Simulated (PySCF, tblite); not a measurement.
# C₂H₆O₂S: deprotonation

Aim: compute the deprotonation of C₂H₆O₂S (`CS(C)(=O)=O`).

Programs: tblite 0.8.0 and PySCF 2.14.0, with routines of our own; each step states its level. All values are computed. Atoms count from 0.

## 1. The starting structure

11 atoms, charge 0, multiplicity 1; geometry from: start built from the parent or by distance geometry.

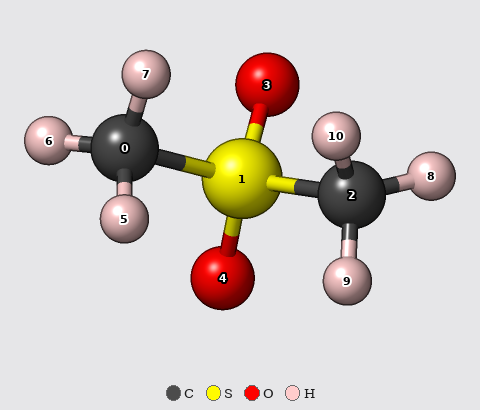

The starting geometry (carbon dark grey, sulfur yellow, oxygen red, hydrogen pink).

## 2. Relaxing the molecule with GFN2-xTB

The job: settings as JSON, then the geometry in Å.

```
{"job": {"kind": "relax", "xc": "GFN2-xTB", "basis": "xTB"}, "charge": 0, "multiplicity": 1}
C      1.365400     0.527000     0.022100
S      0.041900    -0.555700    -0.554200
C     -1.366200    -0.065400     0.410900
O      0.359700    -1.980900    -0.264300
O     -0.175000    -0.388400    -2.000500
H      0.916700     1.552100    -0.103900
H      2.295800     0.388600    -0.519700
H      1.446800     0.392100     1.136900
H     -2.080500    -0.902900     0.502200
H     -1.812000     0.831700    -0.086000
H     -0.981700     0.207300     1.404700
```

On the command line:

```bash
$ OMP_NUM_THREADS=1 python redox_run.py task.json out
```

This one command runs all jobs of the session in turn.

The program printed:

```text
step      E/eV     max force
  0    -508.11662    4.533
  1    -508.37048    1.697
  2    -508.41858    0.571
  3    -508.44546    0.581
  4    -508.46017    0.455
  5    -508.46650    0.200
  6    -508.46919    0.146
  7    -508.47159    0.194
  8    -508.47477    0.163
  9    -508.47653    0.112
 10    -508.47763    0.110
 11    -508.47878    0.108
 12    -508.48064    0.152
 13    -508.48287    0.158
 14    -508.48460    0.122
 15    -508.48563    0.085
 16    -508.48649    0.107
 17    -508.48744    0.113
 18    -508.48825    0.082
 19    -508.48867    0.052
 20    -508.48888    0.051
 21    -508.48912    0.060
 22    -508.48951    0.068
 23    -508.48997    0.066
 24    -508.49029    0.043
 25    -508.49046    0.030
 26    -508.49059    0.041
 27    -508.49078    0.051
 28    -508.49098    0.047
 29    -508.49114    0.037
 30    -508.49126    0.037
 31    -508.49139    0.035
 32    -508.49158    0.055
 33    -508.49180    0.056
 34    -508.49201    0.039
 35    -508.49222    0.044
 36    -508.49253    0.057
 37    -508.49303    0.083
 38    -508.49371    0.107
 39    -508.49446    0.088
 40    -508.49521    0.065
 41    -508.49589    0.066
 42    -508.49661    0.080
 43    -508.49719    0.079
 44    -508.49746    0.071
 45    -508.49784    0.043
 46    -508.49802    0.037
 47    -508.49829    0.038
 48    -508.49854    0.041
 49    -508.49878    0.040
 50    -508.49889    0.027
 51    -508.49893    0.013
 52    -508.49895    0.014
 53    -508.49898    0.014
 54    -508.49899    0.012
 55    -508.49901    0.010
 56    -508.49902    0.010
```

Along the way: (not every step is listed)

```csv
step,energy from step 0 (eV),largest force (eV/Å)
0,0.0000,4.5335
1,-0.2539,1.6971
2,-0.3020,0.5714
3,-0.3288,0.5814
4,-0.3435,0.4546
5,-0.3499,0.2000
6,-0.3526,0.1465
7,-0.3550,0.1945
8,-0.3581,0.1629
12,-0.3640,0.1517
16,-0.3699,0.1066
20,-0.3723,0.0514
24,-0.3737,0.0435
28,-0.3744,0.0472
32,-0.3750,0.0548
36,-0.3759,0.0575
40,-0.3786,0.0650
44,-0.3808,0.0709
48,-0.3819,0.0408
51,-0.3823,0.0134
52,-0.3823,0.0138
53,-0.3824,0.0143
54,-0.3824,0.0124
55,-0.3824,0.0100
56,-0.3824,0.0097
```

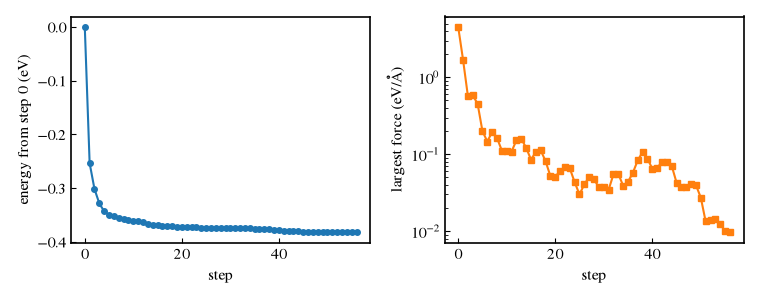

Energy and force, step by step.

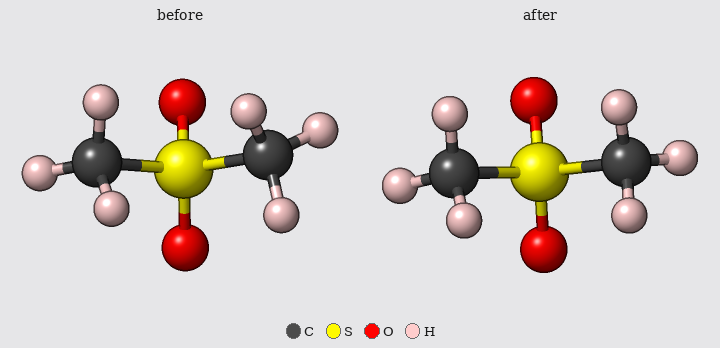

Before and after, at one scale.

Close pairs (by a distance rule), those that changed most:

```csv
bond,before (Å),after (Å),change (Å)
S1–O3,1.489,1.436,-0.053
C0–H5,1.126,1.082,-0.044
C0–H7,1.126,1.082,-0.044
S1–C2,1.776,1.815,+0.039
S1–O4,1.472,1.436,-0.036
C2–H9,1.118,1.082,-0.036
C2–H8,1.105,1.083,-0.022
C2–H10,1.100,1.082,-0.018
```

The end geometry stands in the next job.

## 3. Harmonic vibrations with GFN2-xTB

The job: settings as JSON, then the geometry in Å.

```
{"job": {"kind": "ir", "xc": "GFN2-xTB", "basis": "xTB"}, "charge": 0, "multiplicity": 1}
C      1.341664     0.581035    -0.004916
S      0.068195    -0.608861    -0.511606
C     -1.394877    -0.072696     0.418804
O      0.452385    -1.914113    -0.053177
O     -0.191914    -0.433952    -1.912627
H      0.968371     1.580061    -0.187309
H      2.222865     0.394657    -0.606337
H      1.558638     0.419375     1.042558
H     -2.194208    -0.771298     0.204818
H     -1.666030     0.919844     0.084369
H     -1.154240    -0.088710     1.473496
```

The program printed:

```text
mode    cm-1     km/mol
  1     108.5      0.01
  2     145.3      0.53
  3     238.6      0.56
  4     269.3      0.00
  5     309.2      4.44
  6     401.1     80.20
  7     460.7     69.36
  8     648.3     36.61
  9     714.7     78.06
 10     815.6    209.36
 11     837.2      0.01
 12     874.2     18.34
 13     889.2     33.70
 14    1123.9    316.99
 15    1265.1     49.29
 16    1268.1    531.56
 17    1273.4     33.47
 18    1416.4      8.52
 19    1425.4      3.52
 20    1433.5      0.05
 21    1441.5     23.49
 22    3066.3      1.04
 23    3068.1      0.74
 24    3081.5      0.05
 25    3085.7      3.24
 26    3090.7      0.02
 27    3093.2     11.97
ZPE 214.399  H(298)-E 234.534  G(298)-E 135.701 kJ/mol  S 331.49 J/(mol K)
```

Which atoms move in the most intense modes:

```csv
cm⁻¹,km/mol,atoms
401,80.2,"O4 22 %, O3 22 %, S1 18 %, C2 10 %"
461,69.4,"O3 34 %, O4 34 %, S1 13 %"
648,36.6,"C0 27 %, C2 27 %, S1 18 %"
715,78.1,"S1 22 %, C2 21 %, C0 21 %"
816,209.4,"S1 25 %, H8 22 %, H6 22 %"
1124,317.0,"O3 35 %, O4 35 %, S1 26 %"
1265,49.3,"H6 14 %, H7 14 %, H5 13 %, H8 13 %"
1268,531.6,"S1 45 %, O4 27 %, O3 27 %"
```

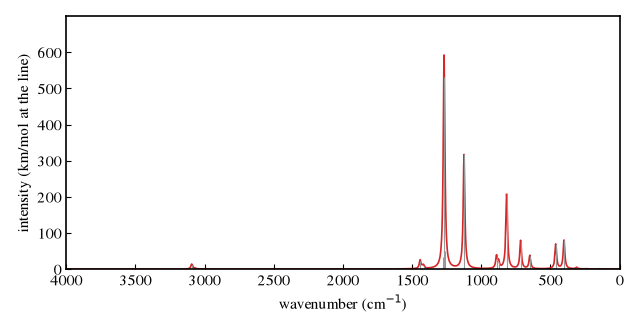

The infrared spectrum from these modes, unscaled. Lines are broadened to a width of 14 cm⁻¹ (Lorentzian).

## 4. Optimising the geometry at PBE0-D3(BJ)/ma-def2-SVP

The job, as its differences from that of step 3:

```diff
@@ -1,2 +1,2 @@
-{"job": {"kind": "ir", "xc": "GFN2-xTB", "basis": "xTB"}, "charge": 0, "multiplicity": 1}
+{"job": {"xc": "PBE0", "basis": "ma-def2-SVP", "d3": "d3bj", "grid": 1, "kind": "geom"}, "charge": 0, "multiplicity": 1}
 C      1.341664     0.581035    -0.004916
```

The program printed:

```text
step   0  E = -627.72835832  max force = 0.035874
step   1  E = -627.73251561  max force = 0.004773
step   2  E = -627.73263368  max force = 0.001060
step   3  E = -627.73266082  max force = 0.001011
step   4  E = -627.73267642  max force = 0.000718
step   5  E = -627.73268249  max force = 0.000169
optimisation converged
```

It took 23 s on 1 thread of Arm Neoverse V2, shared host; peak memory 0.47 GiB.

Step by step:

```csv
step,energy from step 0 (eV),largest force component (eV/Å)
0,0.0000,1.8447
1,-0.1131,0.2454
2,-0.1163,0.0545
3,-0.1171,0.0520
4,-0.1175,0.0369
5,-0.1177,0.0087
```

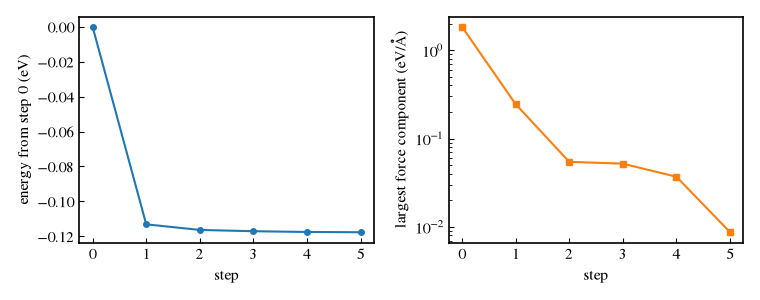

Energy and force, step by step.

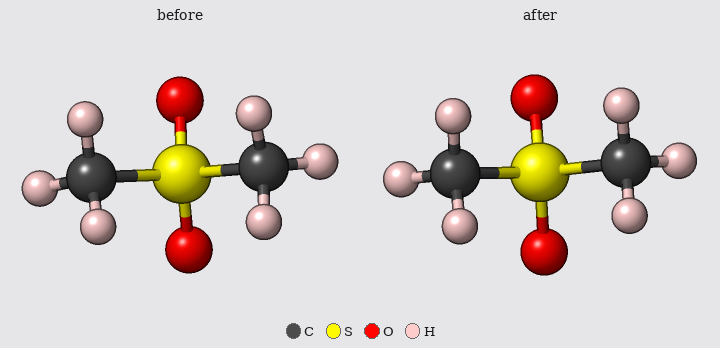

Before and after, at one scale.

Distances of close pairs at the start and the end, largest changes first:

```csv
bond,before (Å),after (Å),change (Å)
C0–S1,1.815,1.784,-0.031
S1–C2,1.815,1.784,-0.031
S1–O4,1.436,1.465,+0.030
S1–O3,1.436,1.465,+0.029
C0–H7,1.082,1.098,+0.016
C2–H10,1.082,1.098,+0.016
C2–H9,1.082,1.097,+0.016
C0–H5,1.082,1.097,+0.016
```

The end geometry stands in the next job.

```csv
at the end point,value
point group (found at 0.08 Å tolerance),C2v
"rotational constants (GHz, main isotopes)","4.520, 4.183, 4.113"
dipole moment (D),5.04
```

## 5. Harmonic vibrations (C₂H₆O₂S): PBE0-D3(BJ)/ma-def2-SVP

The job: settings as JSON, then the geometry in Å.

```
{"job": {"xc": "PBE0", "basis": "ma-def2-SVP", "d3": "d3bj", "grid": 2, "kind": "hessian"}, "charge": 0, "multiplicity": 1}
C      1.291906     0.645048     0.067591
S      0.113246    -0.557165    -0.522545
C     -1.386578    -0.169266     0.362320
O      0.562691    -1.880045    -0.081760
O     -0.121413    -0.297324    -1.945333
H      0.944074     1.654477    -0.186487
H      2.228367     0.422715    -0.461621
H      1.430557     0.520874     1.149217
H     -2.124613    -0.909420     0.024865
H     -1.717551     0.843334     0.098631
H     -1.212184    -0.274986     1.440756
```

The program printed:

```text
coarse grid: 9688 points
cycle   1  E = -627.4295822255  dE =  1.089e+00  |g| = 1.060e+00  |ddm| = 3.592e+00
cycle   2  E = -626.7881772780  dE =  6.414e-01  |g| = 2.107e+00  |ddm| = 3.983e+00
cycle   3  E = -627.6476595632  dE = -8.595e-01  |g| = 1.494e-01  |ddm| = 2.973e+00
cycle   4  E = -627.6524366080  dE = -4.777e-03  |g| = 6.300e-02  |ddm| = 2.228e-01
cycle   5  E = -627.6534334610  dE = -9.969e-04  |g| = 5.469e-03  |ddm| = 6.694e-02
cycle   6  E = -627.6534403873  dE = -6.926e-06  |g| = 1.870e-03  |ddm| = 1.072e-02
final grid: 88816 points
cycle   7  E = -627.7326115879  dE = -1.084e-05  |g| = 1.106e-02  |ddm| = 4.192e-02
cycle   8  E = -627.7325779962  dE =  3.359e-05  |g| = 1.676e-02  |ddm| = 2.898e-02
cycle   9  E = -627.7326380807  dE = -6.008e-05  |g| = 2.554e-03  |ddm| = 1.900e-02
cycle  10  E = -627.7326393757  dE = -1.295e-06  |g| = 1.519e-04  |ddm| = 2.813e-03
cycle  11  E = -627.7326393780  dE = -2.309e-09  |g| = 1.358e-04  |ddm| = 3.299e-04
cycle  12  E = -627.7326393815  dE = -3.486e-09  |g| = 3.112e-05  |ddm| = 1.524e-04
cycle  13  E = -627.7326393817  dE = -2.043e-10  |g| = 5.665e-06  |ddm| = 4.285e-05
cycle  14  E = -627.7326393817  dE = -6.253e-12  |g| = 1.371e-06  |ddm| = 1.013e-05
converged SCF energy = -627.7326393817

mode    cm-1
  1     190.0
  2     221.7
  3     271.0
  4     295.0
  5     357.0
  6     452.7
  7     476.8
  8     690.1
  9     749.8
 10     921.3
 11     936.8
 12     981.0
 13    1000.6
 14    1150.6
 15    1310.4
 16    1328.2
 17    1329.3
 18    1417.1
 19    1421.3
 20    1432.1
 21    1433.8
 22    3079.9
 23    3082.0
 24    3211.6
 25    3212.5
 26    3216.4
 27    3219.8
ZPE 223.635  H(298)-E 242.233  G(298)-E 148.571 kJ/mol  S 314.14 J/(mol K)
```

It took 2.8 min on 1 thread of Arm Neoverse V2, shared host; peak memory 1.7 GiB.

Zero-point energy 223.63 kJ/mol (xTB gave 214.40).

## 6. Single point (C₂H₆O₂S): PBE0-D3(BJ)/ma-def2-TZVP

Geometry: PBE0-D3(BJ)/ma-def2-SVP.

The job, as its differences from that of step 5:

```diff
@@ -1,2 +1,2 @@
-{"job": {"xc": "PBE0", "basis": "ma-def2-SVP", "d3": "d3bj", "grid": 2, "kind": "hessian"}, "charge": 0, "multiplicity": 1}
+{"job": {"kind": "sp", "xc": "PBE0", "basis": "ma-def2-TZVP", "d3": "d3bj", "grid": 2}, "charge": 0, "multiplicity": 1}
 C      1.291906     0.645048     0.067591
```

The program printed:

```text
coarse grid: 9688 points
cycle   1  E = -627.9498156808  dE =  1.056e+00  |g| = 1.116e+00  |ddm| = 2.465e+00
cycle   2  E = -627.2409535528  dE =  7.089e-01  |g| = 2.263e+00  |ddm| = 2.377e+00
cycle   3  E = -628.1708341545  dE = -9.299e-01  |g| = 1.653e-01  |ddm| = 1.758e+00
cycle   4  E = -628.1764187647  dE = -5.585e-03  |g| = 6.892e-02  |ddm| = 1.681e-01
cycle   5  E = -628.1775418638  dE = -1.123e-03  |g| = 7.743e-03  |ddm| = 4.572e-02
cycle   6  E = -628.1775540212  dE = -1.216e-05  |g| = 3.224e-03  |ddm| = 8.494e-03
cycle   7  E = -628.1775562348  dE = -2.214e-06  |g| = 4.318e-04  |ddm| = 2.800e-03
final grid: 88816 points
cycle   8  E = -628.1748260984  dE = -3.375e-05  |g| = 1.017e-02  |ddm| = 4.665e-02
cycle   9  E = -628.1748037144  dE =  2.238e-05  |g| = 1.438e-02  |ddm| = 1.525e-02
cycle  10  E = -628.1748448186  dE = -4.110e-05  |g| = 2.726e-03  |ddm| = 1.029e-02
cycle  11  E = -628.1748460536  dE = -1.235e-06  |g| = 2.956e-04  |ddm| = 1.673e-03
cycle  12  E = -628.1748460735  dE = -1.990e-08  |g| = 8.405e-05  |ddm| = 2.815e-04
cycle  13  E = -628.1748460743  dE = -7.482e-10  |g| = 5.958e-05  |ddm| = 9.170e-05
converged SCF energy = -628.1748460743
```

Run time: 7.9 s. Hardware: 1 thread of Arm Neoverse V2, shared host; peak memory 0.64 GiB.

## 7. Relaxing the molecule with GFN2-xTB

This step treats C2H5O2S−, `C=[S@@](C)(=O)[O-]`.

The job: settings as JSON, then the geometry in Å.

```
{"job": {"kind": "relax", "xc": "GFN2-xTB", "basis": "xTB"}, "charge": -1, "multiplicity": 1}
C      1.308100     0.638900     0.062300
S      0.102500    -0.548500    -0.545600
C     -1.369100    -0.176900     0.365500
O      0.560200    -1.865400    -0.102400
O     -0.124600    -0.301200    -1.934000
H      2.217400     0.421000    -0.470400
H      1.431000     0.526700     1.138200
H     -2.113200    -0.900400     0.029900
H     -1.708500     0.836500     0.097400
H     -1.221500    -0.277700     1.446100
```

The program printed:

```text
step      E/eV     max force
  0    -498.43581    6.097
  1    -498.83477    1.669
  2    -498.90842    0.995
  3    -498.95184    0.608
  4    -498.96813    0.452
  5    -498.97422    0.215
  6    -498.97658    0.196
  7    -498.97994    0.247
  8    -498.98371    0.309
  9    -498.98820    0.252
 10    -498.99200    0.186
 11    -498.99472    0.152
 12    -498.99673    0.129
 13    -498.99890    0.152
 14    -499.00108    0.123
 15    -499.00320    0.162
 16    -499.00557    0.181
 17    -499.00859    0.168
 18    -499.01224    0.152
 19    -499.01570    0.136
 20    -499.01798    0.129
 21    -499.01934    0.143
 22    -499.02072    0.142
 23    -499.02244    0.115
 24    -499.02405    0.137
 25    -499.02515    0.126
 26    -499.02606    0.138
 27    -499.02695    0.104
 28    -499.02857    0.074
 29    -499.02936    0.080
 30    -499.03044    0.098
 31    -499.03151    0.101
 32    -499.03343    0.131
 33    -499.03560    0.161
 34    -499.03730    0.137
 35    -499.03812    0.109
 36    -499.03943    0.134
 37    -499.04074    0.175
 38    -499.04233    0.133
 39    -499.04326    0.079
 40    -499.04382    0.072
 41    -499.04413    0.044
 42    -499.04444    0.065
 43    -499.04483    0.033
 44    -499.04521    0.046
 45    -499.04541    0.053
 46    -499.04564    0.054
 47    -499.04598    0.061
 48    -499.04631    0.047
 49    -499.04655    0.036
 50    -499.04666    0.036
 51    -499.04670    0.047
 52    -499.04678    0.017
 53    -499.04682    0.015
 54    -499.04686    0.016
 55    -499.04689    0.018
 56    -499.04693    0.024
 57    -499.04698    0.029
 58    -499.04706    0.030
 59    -499.04716    0.027
 60    -499.04725    0.025
 61    -499.04731    0.024
 62    -499.04735    0.018
 63    -499.04732    0.051
 64    -499.04740    0.014
 65    -499.04742    0.011
 66    -499.04745    0.014
 67    -499.04746    0.006
```

Relaxation path: (not every step is listed)

```csv
step,energy from step 0 (eV),largest force (eV/Å)
0,0.0000,6.0966
1,-0.3990,1.6685
2,-0.4726,0.9951
3,-0.5160,0.6076
4,-0.5323,0.4525
5,-0.5384,0.2154
6,-0.5408,0.1956
7,-0.5441,0.2465
8,-0.5479,0.3091
13,-0.5631,0.1525
18,-0.5764,0.1520
23,-0.5866,0.1153
28,-0.5928,0.0740
33,-0.5998,0.1609
38,-0.6065,0.1328
43,-0.6090,0.0334
48,-0.6105,0.0468
53,-0.6110,0.0151
58,-0.6112,0.0300
62,-0.6115,0.0177
63,-0.6115,0.0514
64,-0.6116,0.0143
65,-0.6116,0.0112
66,-0.6116,0.0139
67,-0.6116,0.0061
```

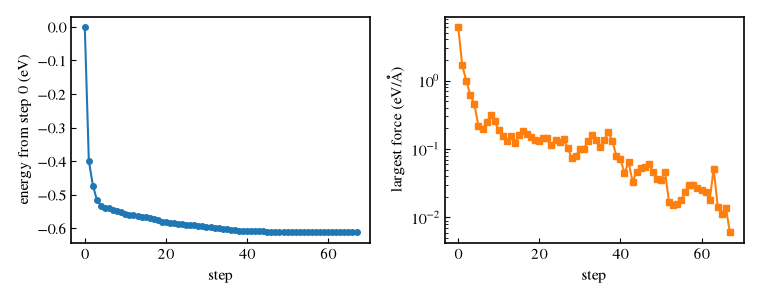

Energy and largest force along the relaxation.

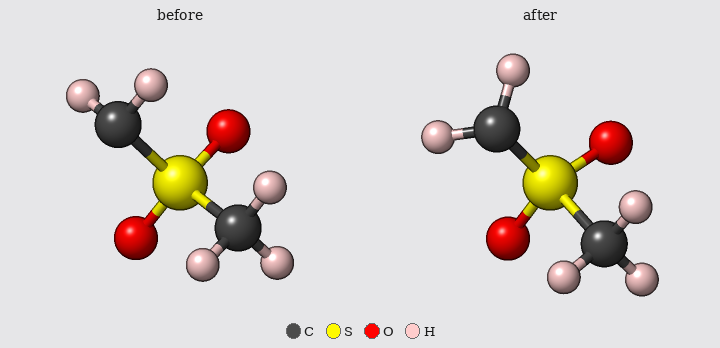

The geometry before (left) and after (right).

Distances of close pairs at the start and the end, largest changes first:

```csv
bond,before (Å),after (Å),change (Å)
S1–C2,1.770,1.859,+0.089
C0–S1,1.798,1.716,-0.082
S1–O4,1.428,1.473,+0.045
C2–H8,1.102,1.083,-0.019
C0–H5,1.076,1.089,+0.013
C2–H9,1.095,1.083,-0.013
S1–O3,1.463,1.474,+0.011
C2–H7,1.091,1.084,-0.007
```

The end geometry stands in the next job.

## 8. Vibrational analysis with GFN2-xTB

The job: settings as JSON, then the geometry in Å.

```
{"job": {"kind": "ir", "xc": "GFN2-xTB", "basis": "xTB"}, "charge": -1, "multiplicity": 1}
C      1.271839     0.568485     0.299033
S      0.228336    -0.598232    -0.404317
C     -1.427105    -0.134562     0.303714
O      0.396012    -1.982439     0.074224
O      0.002427    -0.452870    -1.852842
H      1.774302     1.077368    -0.522560
H      2.002381     0.016866     0.889906
H     -2.169760    -0.838414    -0.053338
H     -1.653405     0.870391    -0.029048
H     -1.342834    -0.173519     1.382293
```

The program printed:

```text
mode    cm-1     km/mol
  1      61.6     15.91
  2     138.9      0.62
  3     255.4      3.51
  4     293.4      0.11
  5     317.6      7.71
  6     424.9     89.36
  7     443.5     27.78
  8     641.8    199.08
  9     698.0     90.89
 10     817.3     11.27
 11     818.1     80.43
 12     874.9    153.27
 13     988.0     10.49
 14    1048.8    442.48
 15    1130.9    551.05
 16    1231.7      9.38
 17    1438.2     12.48
 18    1460.5      0.11
 19    1462.4      0.07
 20    2933.2    157.16
 21    2958.9    183.66
 22    3041.9     20.31
 23    3062.8     45.33
 24    3069.5     56.88
ZPE 177.120  H(298)-E 197.319  G(298)-E 98.495 kJ/mol  S 331.46 J/(mol K)
```

Which atoms move in the most intense modes:

```csv
cm⁻¹,km/mol,atoms
425,89.4,"O4 23 %, O3 22 %, C2 22 %, S1 16 %"
642,199.1,"C2 41 %, S1 33 %"
698,90.9,C0 53 %
875,153.3,"H5 30 %, H6 29 %, C0 17 %, S1 15 %"
1049,442.5,"S1 35 %, O3 30 %, O4 28 %"
1131,551.0,"S1 46 %, O4 25 %, O3 23 %"
2933,157.2,"H6 53 %, H5 43 %"
2959,183.7,"H5 50 %, H6 40 %"
```

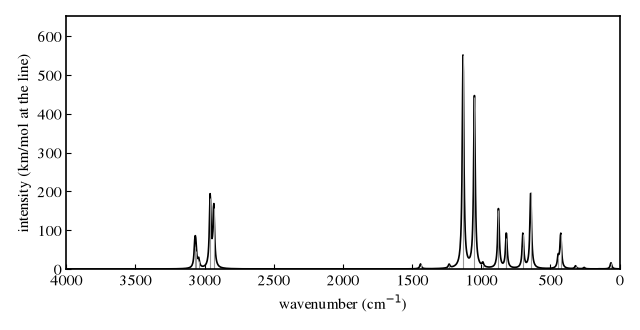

The infrared spectrum from these modes, unscaled. Lines are broadened to a width of 14 cm⁻¹ (Lorentzian).

(Part 1 of 4 ends here.)
